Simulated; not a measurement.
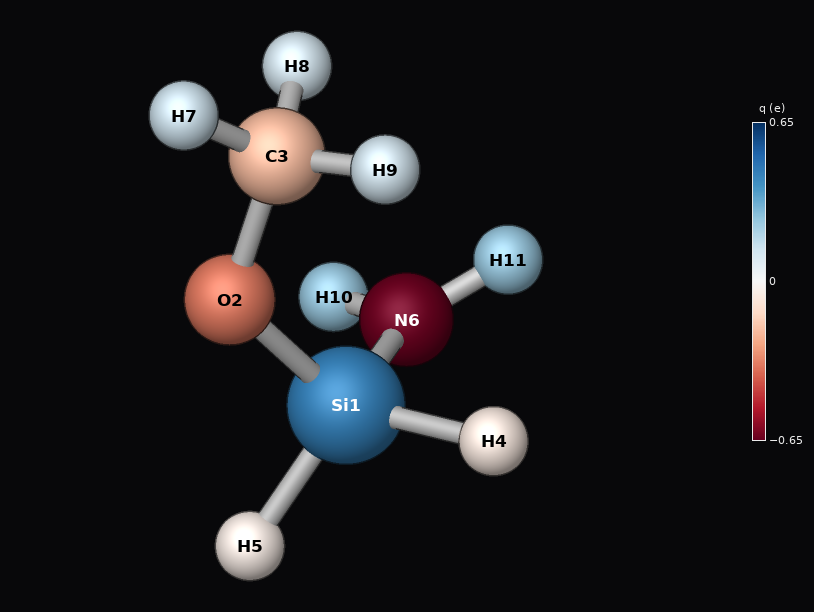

Atoms are coloured by their Mulliken charges. The geometry was computed by an optimisation with PBE0-D4/def2-TZVP. Method: RKS PBE0-D4/def2-TZVP.

Which atom carries the highest charge (most positive or least negative)?

Si1 (0.44 e).

And the lowest?

N6 (−0.64 e).

List the Mulliken charges.

| atom | value (e) |
| --- | --- |
| Si1 | 0.44 |
| O2 | −0.34 |
| C3 | −0.20 |
| H4 | −0.06 |
| H5 | −0.04 |
| N6 | −0.64 |
| H7 | 0.13 |
| H8 | 0.11 |
| H9 | 0.11 |
| H10 | 0.24 |
| H11 | 0.24 |

Mulliken values depend strongly on the basis set and can even reverse the polarity of a bond.

Time and hardware: the PBE0-D4/def2-TZVP relaxation behind this (11 atoms in its input) took 18 s on 4 threads of Arm Neoverse V2. The host was shared, so the time is rough. The program was a development build.
